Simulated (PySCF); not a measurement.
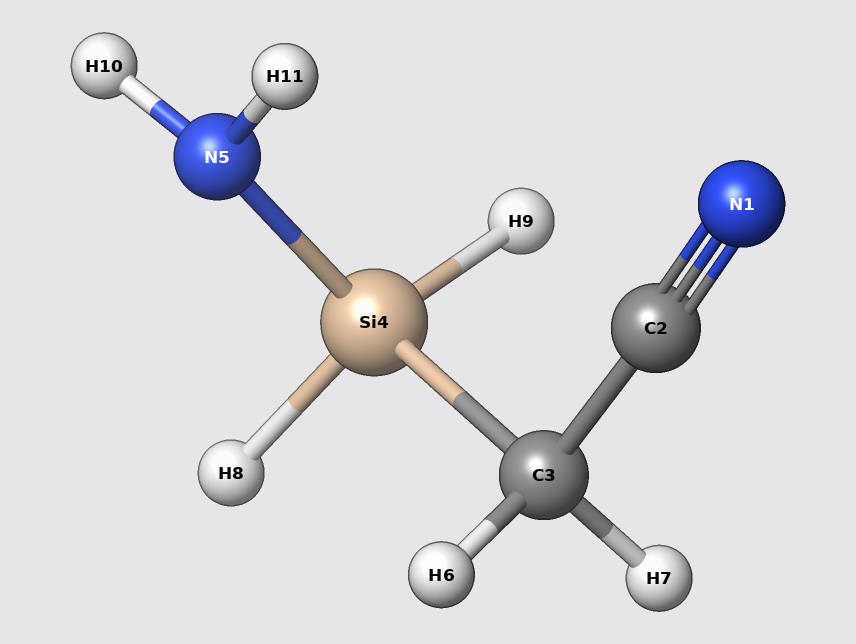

The geometry was computed by an optimisation with GFN2-xTB. No frequency run is at hand to confirm it as a minimum. Properties computed with B3LYP/pcJ-1 indirect spin-spin coupling, non-relativistic, gas phase (PySCF 2.14.0). Isotopes: 13C, 1H, 15N, 29Si.

Give the spin–spin coupling constants of these pairs, with the number of bonds between them: N1/C2, C3/Si4, Si4/H9, Si4/N5, N5/H11, N5/H10, N1/C3, Si4/H11, Si4/H7, N5/H9, N5/H8, N1/H6, N1/H7, N1/Si4.

```csv
pair,bonds apart,J (Hz)
"N1, C2",1,−21.7
"C3, Si4",1,−45.1
"Si4, H9",1,−229.9
"Si4, N5",1,14.9
"N5, H11",1,−78.9
"N5, H10",1,−78.9
"N1, C3",2,3.4
"Si4, H11",2,−0.8
"Si4, H7",2,5.8
"N5, H9",2,−1.5
"N5, H8",2,−9.1
"N1, H6",3,−1.7
"N1, H7",3,−1.7
"N1, Si4",3,1.1
```

The geometry is semi-empirical. Around Si such bond lengths and angles can be off by a tenth of an ångström or more and by several degrees, and values that hang on the shape move with them.

The B3LYP/pcJ-1 indirect spin-spin coupling run behind this (11 atoms in its input) took 20 s (wall time) on one thread (processor not recorded).
